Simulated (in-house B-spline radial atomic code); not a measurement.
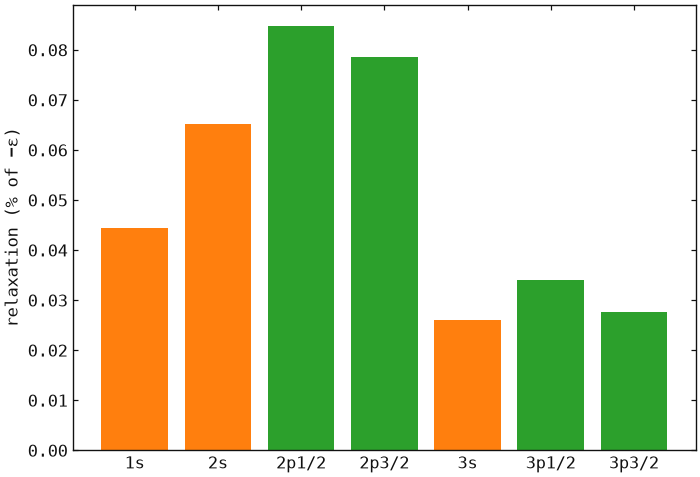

The Pa⁶⁶⁺ ion; electrons: [Ar] 3d7 (open shells shared over both j by 2j + 1). All numbers are computed, not measured: Dirac-Hartree-Fock, average of configuration, Fermi nucleus, basis-set limit (an in-house B-spline radial code). One electron is taken from each of the shells shown in turn, and the ion is relaxed; bars are coloured by l. The plot shows the relaxation energy, Koopmans' value −ε less the difference of self-consistent energies, as a share of −ε.

**Which hole relaxes most as a share of −ε, and what are the binding energies?**

Among the shells shown the largest bar is that of 2p1/2. 1s: −ε = 118.1 keV, relaxed 118.0 keV, relaxation 52.4 eV (0.044 %); 2s: −ε = 25.83 keV, relaxed 25.81 keV, relaxation 16.9 eV (0.065 %); 2p1/2: −ε = 25.06 keV, relaxed 25.04 keV, relaxation 21.3 eV (0.085 %); 2p3/2: −ε = 21.40 keV, relaxed 21.38 keV, relaxation 16.8 eV (0.078 %); 3s: −ε = 9595 eV, relaxed 9593 eV, relaxation 2.50 eV (0.026 %); 3p1/2: −ε = 9266 eV, relaxed 9263 eV, relaxation 3.15 eV (0.034 %); 3p3/2: −ε = 8351 eV, relaxed 8349 eV, relaxation 2.31 eV (0.028 %).

Run times: 8 timed runs behind this needed 0.34 to 0.53 s of wall time each (median 0.35 s), on one thread (processor not recorded).
